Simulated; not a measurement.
# Calculations on C₃H₁₂Si

Part 1: Relaxation

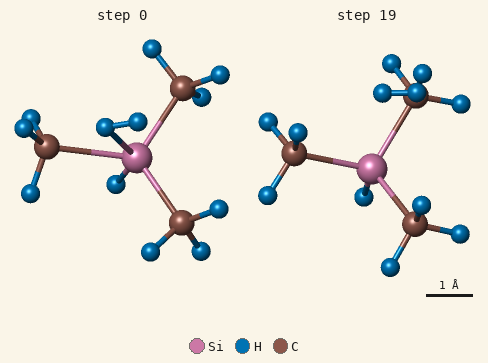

The structure of C3H12Si (started from a transition state, displaced along its imaginary mode) before (left) and after (right) a relaxation, at one scale.

The picture is a ball-and-stick view, seen from a free direction.

Level of theory: RKS PBE0-D4/def2-TZVP. Set-up: force threshold 0.005 eV/Å; at most 200 steps.

### Describe what moved and what it gained.

The energy falls by 49.8 kcal/mol in 18 accepted moves (19 points after the start). The largest force component goes from 1.7 to 0.0022 eV/Å. The line search rejected the trial step at point 12 of the run, counted from 0. The atom that moves furthest after the best rigid fit is an H atom (1.95 Å). Largest moves by element: H 1.95 Å, Si 0.62 Å, C 0.36 Å. Some distances before and after: H–Si 1.743 → 4.007 Å, H–Si 1.891 → 4.154 Å, C–H 1.649 → 3.738 Å, C–Si 2.044 → 1.874 Å. Bonds break, among them: H–Si (1.74 → 4.01 Å). Bond angles that change, for instance: Si–C–H 132.7° → 110.9°, H–Si–C 87.8° → 108.5°, Si–C–H 100.3° → 111.1°. Cost: 34 s on 8 threads of Arm Neoverse V1, on a shared host.

Part 2: Relaxation

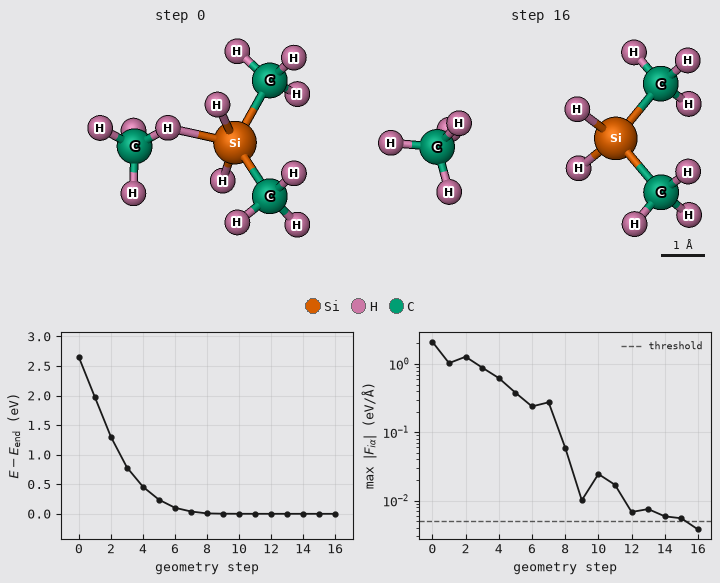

First and last geometry of a relaxation of C$_{3}$H$_{12}$Si (started from a transition state, displaced along its imaginary mode), with the history of the run. The picture is a ball-and-stick view, seen at a tilt.

Theory: RKS PBE0-D4/def2-TZVP. Set-up: force threshold 0.005 eV/Å; at most 200 steps.

> What do the curves and the structures tell?

It converged. The energy falls by 2.644 eV in 16 geometry steps. The largest force component goes from 2.1 to 0.0038 eV/Å. The largest move after the best rigid fit is that of an H atom, 1.73 Å. Largest moves by element: H 1.73 Å, C 1.34 Å, Si 0.52 Å. Some distances before and after: H–Si 1.673 → 3.706 Å, C–Si 2.349 → 4.187 Å, H–Si 1.599 → 1.491 Å, H–Si 1.575 → 1.491 Å. Bonds break, among them: H–Si (1.67 → 3.71 Å). Among the angles between lasting bonds that change: H–Si–H 154.7° → 107.4°, H–Si–C 91.3° → 109.4°, H–C–H 93.9° → 109.7°. The run took 27 s on 8 threads of Arm Neoverse V1, on a shared host.

```tsv
step	E − E(0), eV	largest force component, eV/Å
0	0.0000	2.1073
1	-0.6756	1.0293
2	-1.3453	1.2761
3	-1.8612	0.8846
4	-2.1878	0.6216
5	-2.4064	0.3800
6	-2.5426	0.2391
7	-2.6052	0.2747
8	-2.6374	0.0595
9	-2.6425	0.0101
10	-2.6438	0.0245
11	-2.6442	0.0170
12	-2.6443	0.0068
13	-2.6443	0.0075
14	-2.6443	0.0059
15	-2.6444	0.0055
16	-2.6444	0.0038
```

Part 3: Reaction

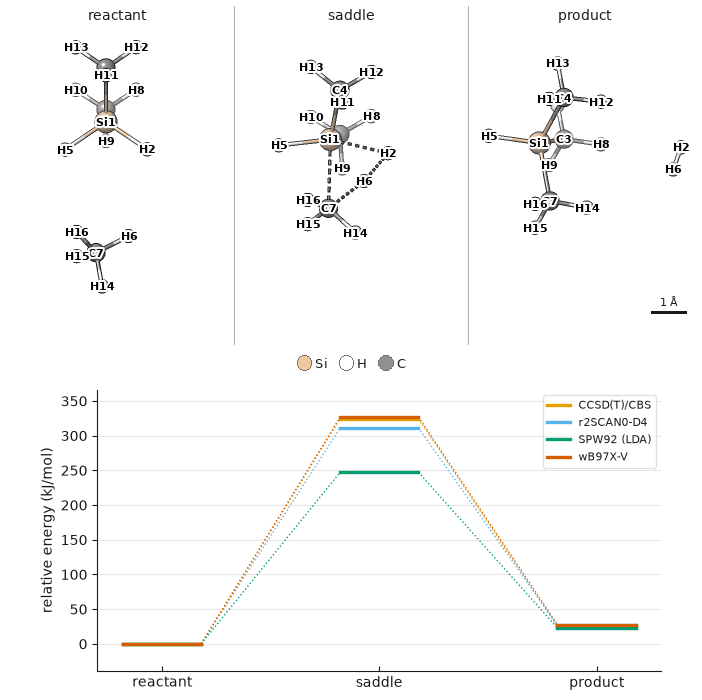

A reaction step of C$_{3}$H$_{12}$Si, with its energy diagram. A ball-and-stick model, seen from a free direction. Dashed sticks mark bonds that form or break.

Stationary points at PBE0-D4/def2-TZVP, single-point energies with CCSD(T)/CBS, r2SCAN0-D4, SPW92 (LDA), wB97X-V (def2-TZVPP where no basis is named). The energies are electronic, without zero-point or thermal terms, and both ends are the minima reached downhill from the saddle, with any fragments still in contact. CCSD(T)/CBS stands for a frozen-core estimate: MP2 correlation extrapolated from def2-TZVPP and def2-QZVPP, CCSD(T) minus MP2 from the smaller set.

What happens, and what does it cost?

Counted by bonded pieces, the reactant holds CH₄ + C₂H₈Si and the product holds C₃H₁₀Si + H₂. From the reactant over the saddle to the product, bonds form: Si1–C7 (4.19 → 2.20 → 1.87 Å), H2–H6 (2.82 → 1.13 → 0.75 Å). Bonds break: Si1–H2 (1.49 → 1.75 → 4.15 Å), H6–C7 (1.09 → 1.36 → 3.74 Å). The saddle has one imaginary mode, 1459i cm⁻¹. With CCSD(T)/CBS the barrier is 324.6 kJ/mol from the reactant and 299.6 kJ/mol from the product, and the product lies 25.0 kJ/mol above the reactant.

```csv
level,barrier from the reactant (kJ/mol),barrier from the product (kJ/mol),the product less the reactant (kJ/mol)
CCSD(T)/CBS,324.6,299.6,25.0
r2SCAN0-D4,311.3,284.5,26.8
SPW92 (LDA),247.4,224.5,22.9
wB97X-V,326.9,299.1,27.8
```

Against CCSD(T)/CBS, wB97X-V comes closest on the barrier from the reactant (+2.3 kJ/mol) and SPW92 (LDA) misses most (−77.2 kJ/mol).

Limits of the set-up: the start holds two separate molecules, 2.8 Å apart at their closest, whose relative position is a soft coordinate.
